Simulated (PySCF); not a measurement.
# C₇H₉NO₂ (SMILES C#CC[C@H](CC=O)C(N)=O): what the fields show

```yaml
atoms:
  - { symbol: C, position_ang: [3.2050, -1.2575, -0.1484] }
  - { symbol: C, position_ang: [2.1001, -1.2334, 0.3116] }
  - { symbol: C, position_ang: [0.7521, -1.1788, 0.8338] }
  - { symbol: C, position_ang: [-0.1712, -0.3395, -0.0613] }
  - { symbol: C, position_ang: [0.3539, 1.0969, -0.1797] }
  - { symbol: C, position_ang: [-0.2429, 1.8739, -1.3081] }
  - { symbol: O, position_ang: [-1.0508, 1.4656, -2.0988] }
  - { symbol: C, position_ang: [-1.5747, -0.3113, 0.5521] }
  - { symbol: N, position_ang: [-2.5681, -0.2352, -0.3567] }
  - { symbol: O, position_ang: [-1.7697, -0.3673, 1.7465] }
  - { symbol: H, position_ang: [4.1794, -1.2998, -0.5343] }
  - { symbol: H, position_ang: [0.3554, -2.1946, 0.9086] }
  - { symbol: H, position_ang: [0.7587, -0.7498, 1.8394] }
  - { symbol: H, position_ang: [-0.2188, -0.7801, -1.0616] }
  - { symbol: H, position_ang: [1.4386, 1.0758, -0.3365] }
  - { symbol: H, position_ang: [0.1815, 1.6482, 0.7499] }
  - { symbol: H, position_ang: [0.1408, 2.9099, -1.3783] }
  - { symbol: H, position_ang: [-3.5122, -0.1252, -0.0221] }
  - { symbol: H, position_ang: [-2.3671, 0.0114, -1.3137] }
```

Geometry: GFN2-xTB.

Theory: PySCF 2.14.0, PBE0/6-31G*, SCF density, gas phase, non-relativistic.

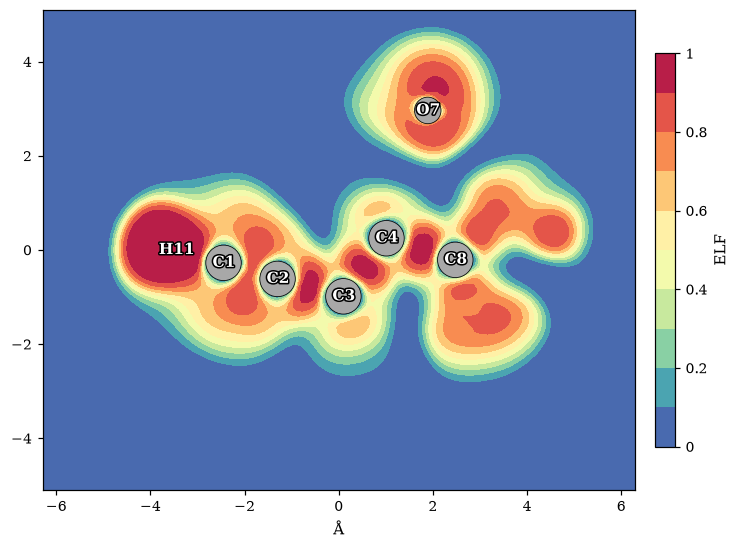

Figure 1. ELF on the plane of atoms C3, C4 and C8. Grey discs cover the atomic cores.

Question: Interpret the plot.

Answer: The plane passes through C, O and H nuclei.
C–C (1.20 Å): the ELF peaks at about 0.85 between the atoms: a short, multiple covalent bond.
C–H (1.05 Å): the ELF climbs to about 1 towards the hydrogen, as it does in any bond to H; a covalent bond by its length.
The ELF also peaks beside O10 and O7, away from the bonds: lone-pair regions.

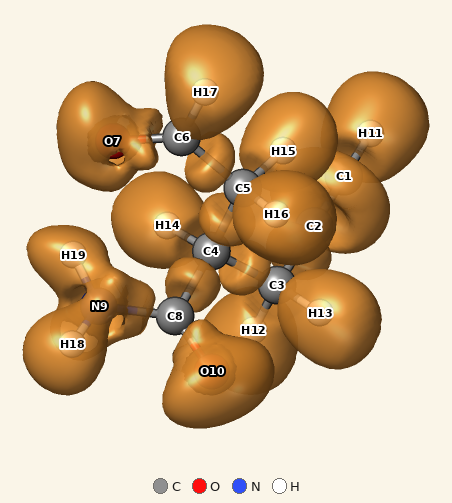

Figure 2. Isosurface of the ELF at 0.75 (orange), seen at an oblique angle. Core shells and regions of very low density are left out.

Question: Identify the bonds, lone pairs and shells in this picture.

Answer: At this value the surface marks out six regions between bonded C–C atoms (shared pairs), seven regions around hydrogen nuclei, two regions on O in which the atom's valence shell and bonds are merged and one joined region spread over several atoms (H, N), in which their bonds and any lone pairs are merged. Along the contacts the grid gives the following. C–O (1.20 Å): the ELF peaks at about 0.85 between the atoms (a multiple bond).

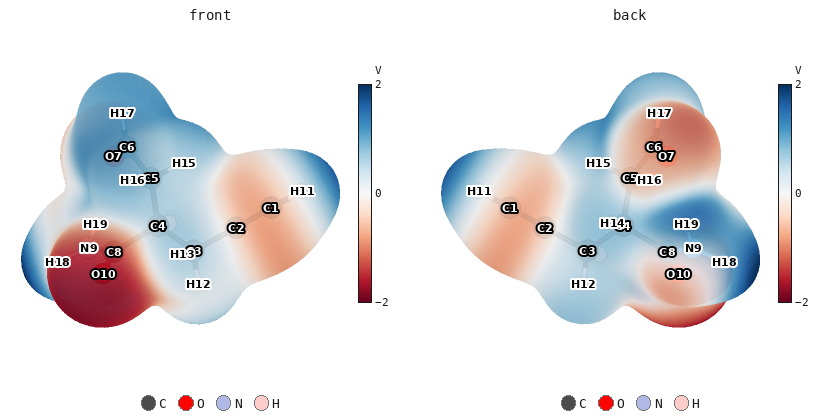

Figure 3. The electrostatic potential painted on the density surface at 0.002 e/bohr³, seen from the front and from behind; the colour scale runs from red (negative) to blue (positive).

Question: Which sites attract a positive test charge, and which a negative one?

Answer: A positive charge is drawn to the negative regions and a negative charge to the positive ones. The most negative region (about −1.9 V, or −44 kcal/mol for a unit charge) lies over O10, the most positive (about +1.9 V, or +44 kcal/mol for a unit charge) over H18. O10 is the likeliest acceptor of a hydrogen bond.

The PBE0/6-31G* NMR shielding run behind this (19 atoms in its input) needed 2.1 min on one thread of Intel Xeon at 2.5 GHz, with a peak memory of 0.86 GiB. The host was shared with other jobs, which can slow a run.
